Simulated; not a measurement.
# 1T-ZrSSe bilayer, like faces together: how its atoms lie

1T-ZrSSe bilayer, like faces together; a = 3.696 Å in the plane. The picture shows the structure after relaxing cell and atoms with PBE with D3(BJ) dispersion.

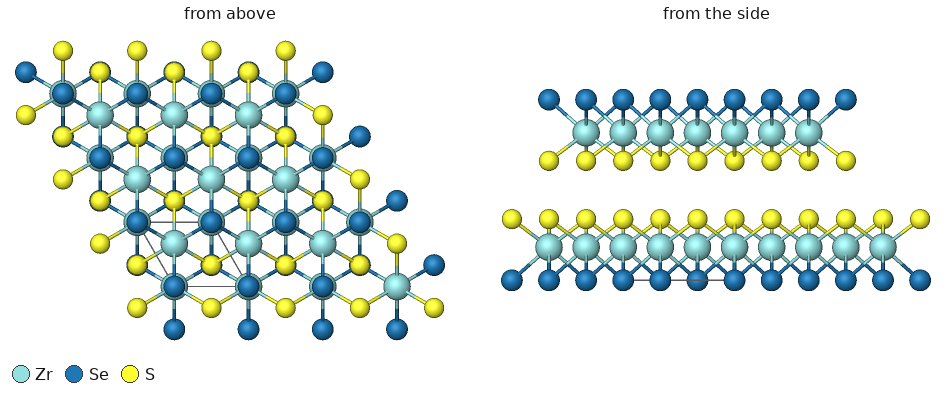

Two layers lie on one another. The gap between them, from the highest nuclei of one to the lowest of the next, measures 2.90 Å, and no bonds cross it. The closest atoms on its two sides are 3.60 Å apart. Each Zr has three S and three Se neighbours, 2.55–2.70 Å away, at the corners of an octahedron. Seen from above, the upper and lower neighbours of Zr show at different places, turned by about 60°, which tells the octahedron from a prism.

Cost of the run (cell relaxation, PBE-D3(BJ), ZrSeS, 6 atoms, k-mesh 12×12×1, cutoff 420 eV): 55 s of wall time on 4 threads of Intel Xeon 6975P-C (Granite Rapids), shared host.
